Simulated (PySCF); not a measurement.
## Electronic structure of C3H15BN2Si2 in real space

Input file:

```
{"job": {"kind": "nmr", "xc": "PBE0", "basis": "pcSseg-1"}, "charge": 0, "multiplicity": 1}
C     -2.143590    -0.759157    -0.910866
N     -1.042521    -0.175879    -0.151390
C     -1.390651     1.192559     0.218194
B      0.349895    -0.166621    -1.015975
N      1.430561     0.149930     0.038955
Si     2.951908     0.801611    -0.445487
Si     1.019722    -0.466674     1.573781
C     -0.759101    -0.951498     1.060101
H     -2.312641    -0.175461    -1.814307
H     -3.060278    -0.779008    -0.314420
H     -1.885908    -1.774121    -1.205958
H     -1.609777     1.767276    -0.679597
H     -2.262119     1.206414     0.879258
H     -0.545340     1.650985     0.724647
H      0.261212     0.685456    -1.841879
H      0.472343    -1.262207    -1.473805
H      2.723944     2.003648    -1.255335
H      3.646998     1.145519     0.801736
H      3.756050    -0.160476    -1.212452
H      1.717151    -1.662437     2.066326
H      0.992551     0.552045     2.636533
H     -1.539237    -0.787023     1.807186
H     -0.775923    -2.007898     0.797772
```

Run with:

```sh
OMP_NUM_THREADS=1 python probes_run.py task.json out
```

Geometry: GFN2-xTB.

The calculation used PBE0/pcSseg-1, SCF density, gas phase, non-relativistic (PySCF 2.14.0).

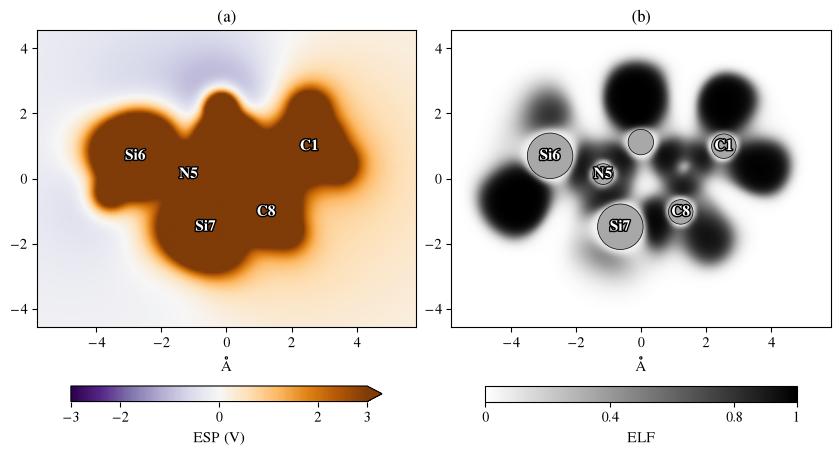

Figure 1. (a) molecular electrostatic potential; (b) ELF on the plane of atoms Si6, N5 and Si7. Grey discs cover the atomic cores in the ELF map.

Question: What do the fields say about this system?

Answer: The section cuts through C, N and Si sites.
Si–N (1.70 Å): the ELF peaks at about 0.90 between the atoms, as expected for a shared but strongly polarised pair.
C–Si (1.91 Å): the ELF peaks at about 0.95 between the atoms; a shared electron pair.
In this plane, outside the dense part of the molecule, the potential is most negative (−1.0 V) near H15, which lies off the plane.

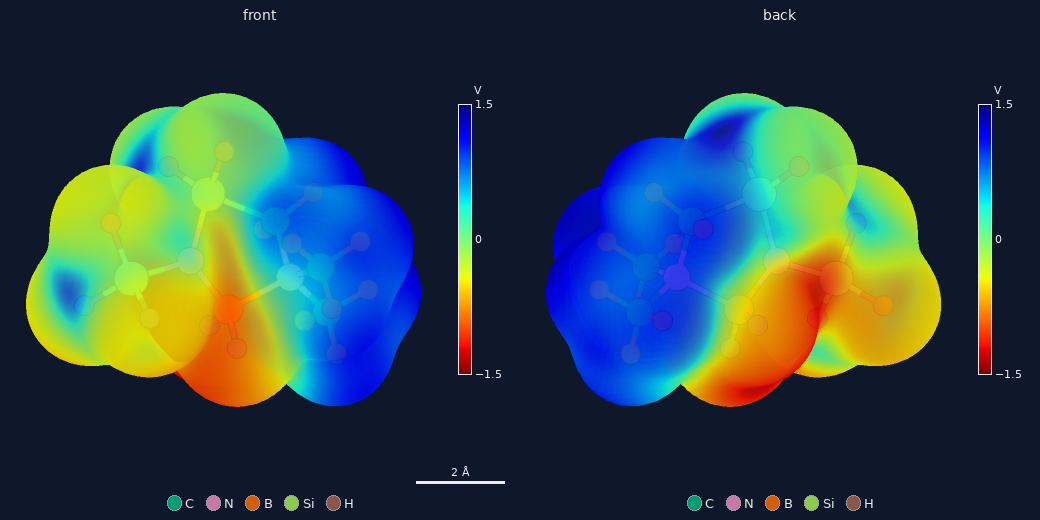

Figure 2. The electrostatic potential painted on the density surface at 0.002 e/bohr³, seen from the front and from behind; red is negative and blue positive.

Question: Where is the surface potential most negative and most positive?

Answer: The most negative region (about −1.3 V, or −30 kcal/mol for a unit charge) lies over N5 and H16, the most positive (about +1.3 V, or +30 kcal/mol for a unit charge) over Si7, H10, H13 and H22.

Run time: the PBE0/pcSseg-1 NMR shielding run behind this (23 atoms in its input) took 1.9 min on one thread of Arm Neoverse N1, with a peak memory of 0.99 GiB. The host was shared with other jobs, which can slow a run.
